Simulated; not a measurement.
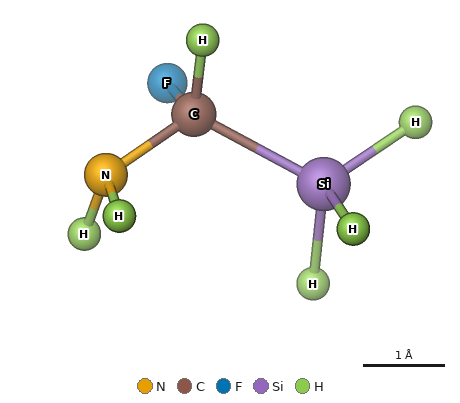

CH₆FNSi (coarse preliminary run), before the relaxation. The picture is a ball-and-stick view, seen at a tilt.

The start comes from a force field.

Computed with RKS PBE-D4/def2-SVP.

Input file:
```yaml
crystal:
  periodic: [false, false, false]
  atoms:
    - {symbol: N, position_ang: [-0.468900, 1.168500, -0.910300]}
    - {symbol: C, position_ang: [0.571300, 0.422800, -0.361900]}
    - {symbol: F, position_ang: [1.175800, -0.149500, -1.430800]}
    - {symbol: Si, position_ang: [0.099900, -0.910000, 0.804800]}
    - {symbol: H, position_ang: [-1.055800, 0.610000, -1.564000]}
    - {symbol: H, position_ang: [-1.140900, 1.554700, -0.188600]}
    - {symbol: H, position_ang: [1.316800, 1.094300, 0.133500]}
    - {symbol: H, position_ang: [-0.893500, -1.835100, 0.142100]}
    - {symbol: H, position_ang: [-0.694900, -0.304400, 2.006600]}
    - {symbol: H, position_ang: [1.173100, -1.702500, 1.371500]}
basis:
  gaussian: {orbitals: def2-SVP}
hamiltonian: {xc: pbe, dispersion: d4}
relax: {f_tol: 0.03, max_steps: 200}
```

What does the optimiser find from here?

H6 moves most after the best rigid fit: 1.30 Å. Largest moves by element: H 1.30 Å, N 0.34 Å, C 0.17 Å, F 0.17 Å, Si 0.15 Å. Near-neighbour distances that change, for instance: C2–Si4 1.833 → 1.921 Å, C2–F3 1.355 → 1.438 Å, Si4–H9 1.563 → 1.504 Å, Si4–H10 1.449 → 1.501 Å. Bond angles that change, for instance: N1–C2–F3 104.4° → 114.0°, C2–Si4–H10 117.1° → 110.0°, H8–Si4–H9 103.9° → 109.5°. The energy falls by 15.7 kcal/mol in 13 geometry steps. Largest force component: 3 eV/Å at the start, 0.019 eV/Å at the end.

History of the run:

```csv
step,"E − E(0), kcal/mol","largest force component, eV/Å"
0,0.00,3.0380
1,-7.03,1.2780
2,-9.00,0.4921
3,-9.88,0.5687
4,-10.14,0.4069
5,-10.68,0.2693
6,-11.15,0.2220
7,-11.62,0.7406
8,-12.74,0.5524
9,-14.88,0.9607
10,-15.38,0.6203
11,-15.67,0.0783
12,-15.69,0.0463
13,-15.69,0.0188
```

Final geometry:

```xyz
10

N    -0.7124    1.1364   -0.6768
C     0.4557    0.4739   -0.2438
F     1.2545   -0.0630   -1.3129
Si    0.0467   -1.0222    0.8890
H    -1.3524    0.5199   -1.1899
H    -0.5180    1.9655   -1.2518
H     1.1129    1.2042    0.2797
H    -0.9108   -1.9077    0.1371
H    -0.5928   -0.5691    2.1726
H     1.2995   -1.7891    1.1997
```

After the run, drawn alike:

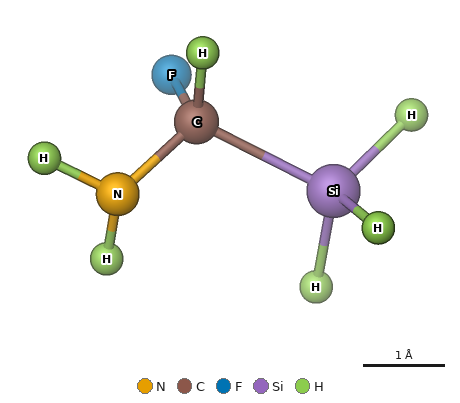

A run of the calculation behind this (10 atoms in its input) needed 24 s of wall time on 2 threads of Arm Neoverse V1. The command was `dft run in.yaml --threads 2 --pin off --events-out ev --progress --plain --max-ram 4352MiB`. The host was shared, so the time is rough. The program was a development build.
